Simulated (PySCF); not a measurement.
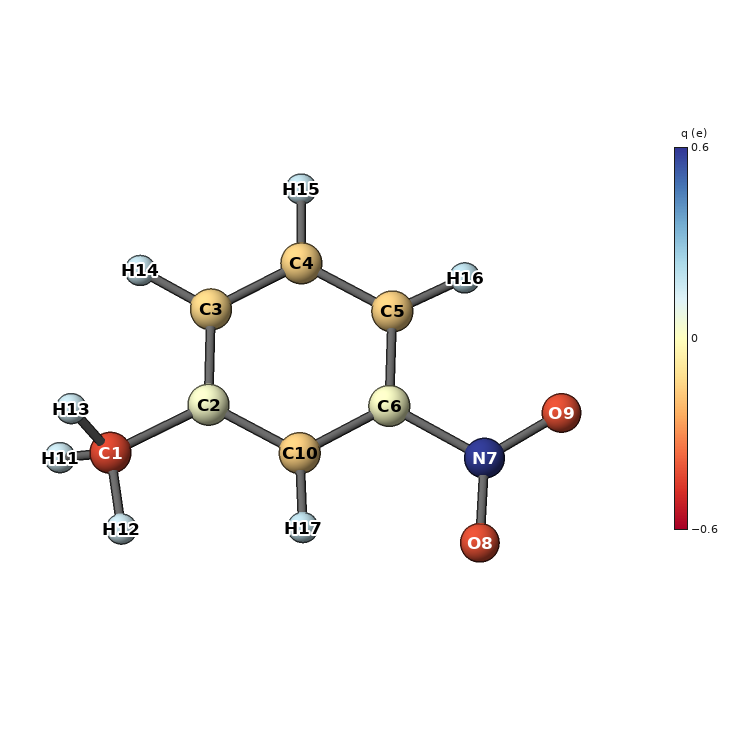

Atoms are coloured by their IAO charges. The geometry was computed by an optimisation with PBE0-D3(BJ)/def2-SVP. No frequency run is at hand to confirm it as a minimum. Method: PBE0/pcSseg-1 in acetonitrile (IEF-PCM) (PySCF 2.14.0).

Which atom carries the highest charge (most positive or least negative)?

Answer. N7 (0.58 e).

And the lowest?

Answer. C1 (−0.42 e).

List the IAO charges.

```
atom  value (e)
  C1      −0.42
  C2       0.03
  C3      −0.14
  C4      −0.14
  C5      −0.15
  C6       0.02
  N7       0.58
  O8      −0.41
  O9      −0.41
 C10      −0.15
 H11       0.16
 H12       0.16
 H13       0.16
 H14       0.17
 H15       0.17
 H16       0.19
 H17       0.18
```

Time and hardware: the PBE0/pcSseg-1 NMR shielding run behind this (17 atoms in its input) needed 33 s on one thread of Intel Xeon Platinum 8488C, with a peak memory of 1.2 GiB. The host was shared with other jobs, which can slow a run.
